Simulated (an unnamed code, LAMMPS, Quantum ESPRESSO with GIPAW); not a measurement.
# What 29Si, 17O and 39K NMR sees in a model silicate glass

The model is a silicate glass of 24 atoms, Si4K8O12, relaxed by DFT.

```
Si K O
1.0
     6.96758    0.68514    0.97057
     0.68514    7.33596    0.08669
     0.97057    0.08669    9.12253
Si K O
4 8 12
Direct
  0.19656 0.43122 0.57821
  0.99253 0.81319 0.46067
  0.47017 0.94967 0.05634
  0.11809 0.16546 0.33584
  0.79107 0.69096 0.82366
  0.76130 0.19518 0.68463
  0.94268 0.96481 0.07644
  0.38535 0.79736 0.66861
  0.33520 0.55927 0.16352
  0.58272 0.09472 0.37393
  0.26743 0.25655 0.88728
  0.72058 0.56981 0.34496
  0.76572 0.85568 0.56361
  0.30322 0.10389 0.18668
  0.61616 0.07847 0.95539
  0.00918 0.75088 0.29200
  0.58917 0.78915 0.14512
  0.91181 0.23385 0.29047
  0.42134 0.39309 0.60219
  0.34166 0.86645 0.95472
  0.13589 0.65964 0.54782
  0.19933 0.32771 0.41519
  0.10599 0.99769 0.46354
  0.02983 0.37781 0.71841
```

Atoms are numbered through the whole cell, in this order.

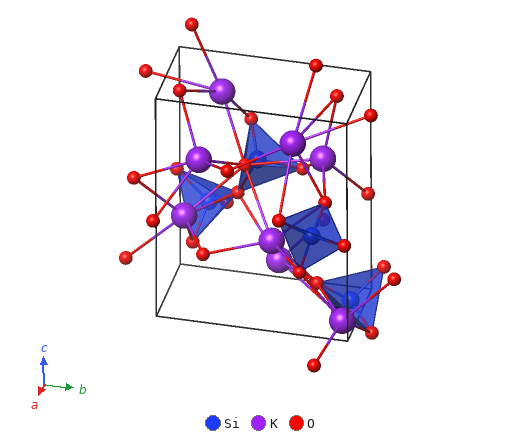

The relaxed model (silicon blue, potassium purple, oxygen red). Some periodic images of atoms are drawn too.

```csv
atom,surroundings,further,mean bond (Å),bridge angle (°)
Si1,Q2,next 2 Si,1.656,144
Si2,Q2,next 2 Si,1.656,134
Si3,Q1,next 1 Si,1.663,155
Si4,Q3,next 3 Si,1.651,142
K5,K[6],-,2.924,-
K6,K[5],-,2.751,-
K7,K[6],-,2.851,-
K8,K[5],-,2.842,-
K9,K[5],-,2.880,-
K10,K[6],-,2.881,-
K11,K[5],-,2.807,-
K12,K[5],-,2.811,-
O13,non-bridging Si-O,near 5 K,1.630,-
O14,bridging Si-O-Si,near 4 K,1.694,155
O15,non-bridging Si-O,near 4 K,1.637,-
O16,non-bridging Si-O,near 3 K,1.598,-
O17,non-bridging Si-O,near 5 K,1.632,-
O18,non-bridging Si-O,near 3 K,1.598,-
O19,non-bridging Si-O,near 5 K,1.627,-
O20,non-bridging Si-O,near 5 K,1.651,-
O21,bridging Si-O-Si,near 2 K,1.688,142
O22,bridging Si-O-Si,near 2 K,1.684,146
O23,bridging Si-O-Si,near 2 K,1.692,125
O24,non-bridging Si-O,near 3 K,1.616,-
```

**Question.** What NMR parameters does DFT with PBE give for these sites (GIPAW shieldings, PAW field gradients)?

To turn shieldings into shifts, lines fitted to measured solids are used. 29Si: δ = (307.6 − σ) / 1.246, zero at TMS, fitted to 11 measured sites in Al2Si2O5(OH)4, Al2SiO5, BaSiO3, Li2Si2O5, LiAlSi2O6, Mg3Si4O10(OH)2, Na2Si2O5, SiO2 and SrLi2SiO4 and others, with a scatter of 1.4 ppm (standard error over the points kept). Those crystals were relaxed in atoms and cell by the unnamed code on the PAW set used for this model (soft_1). The σ that goes into the line is σ_iso plus the shape term of a spherical sample, 7.6 ppm here. The silicon line rests on four-coordinate oxides alone.

σ_iso holds no macroscopic shape term. C_Q is for 17O and 39K.

```csv
atom,σ_iso (ppm),span (ppm),δ_iso (ppm),C_Q (MHz),η_Q
Si1,403.0,133.4,-82.7,-,-
Si2,400.0,127.6,-80.2,-,-
Si3,388.2,102.5,-70.8,-,-
Si4,413.6,107.7,-91.1,-,-
K5,1164.8,96.7,-,7.34,0.55
K6,1155.4,41.9,-,-3.00,0.69
K7,1148.5,75.4,-,-5.43,0.45
K8,1177.2,94.5,-,-5.18,0.75
K9,1179.4,64.3,-,5.68,0.54
K10,1171.7,37.3,-,-3.21,0.92
K11,1155.1,121.1,-,-8.54,0.46
K12,1158.2,67.9,-,-4.58,0.60
O13,138.4,17.9,-,-2.97,0.23
O14,174.8,76.2,-,-5.73,0.16
O15,132.3,50.7,-,-2.70,0.36
O16,124.3,41.6,-,-2.93,0.29
O17,140.1,42.8,-,-2.60,0.42
O18,152.5,55.3,-,-2.91,0.11
O19,161.3,21.3,-,-2.65,0.17
O20,131.9,58.7,-,-2.95,0.44
O21,166.6,54.0,-,-5.25,0.25
O22,177.9,66.8,-,-5.71,0.19
O23,173.1,70.7,-,-4.75,0.51
O24,133.9,59.0,-,-2.93,0.14
```

The mean 29Si shift falls with the number of bridging anions, by 10 to 11 ppm per bridge from Q1 to Q3, the order on which Qn assignments rest, though with so few atoms angles weigh in as well. Non-bridging oxygens have smaller couplings than bridging ones (mean P_Q 2.9 against 5.4 MHz), as their bonds to the modifiers are more ionic. The 39K classes overlap, and bond length explains only part of their spread (correlation with the shift (read from the shieldings) -0.49 over 8 atoms). Over the 5 sites of class K[5], σ_iso rises with the mean bond length, by 2.2 ppm for each 0.01 Å (correlation +0.86; few points, so a rough guide). The shares of structural units belong to this one small cell, cooled at 20 K/ps, and are not those of a real glass; strain and the lack of motion tend to raise C_Q of tetrahedral and modifier sites. In tests on four oxide crystals this set-up gave field gradients 4 to 9 % above those of a second PAW code at oxygen, and 6 % below at Al in corundum. The k mesh (2×2×2, shifted) is coarse and was not converged for this cell.

Wall times in the study that this comes from, which may hold more runs than are used here (PBE, K2SiO3, 24 atoms, k-mesh 2×2×2), on shared hosts:

| program | run | cutoff | hardware | wall time |
| --- | --- | --- | --- | --- |
| unnamed code | SCF and fields at the nuclei | 420 eV | 4 threads of Arm Neoverse V1 | 11 s |

Each time is that of one step. Some steps read the files of earlier runs, which need not all be listed here.

[Logs are printed without paths, hosts, clocks, repeated set-up lines and the standing remarks that a program may print on its own settings, such as how far it seeks lower states.]

[Hosts, paths, dates, database ids (printed as entryN), source tags and the programs' standing remarks are cut or masked in the printed files.]

[Where a shifted k mesh is named, it is that of the shielding runs; field gradients and relaxations by the unnamed code can have run on the unshifted mesh.]

[This study's Quantum ESPRESSO runs used a patched development version (8.0dev).]
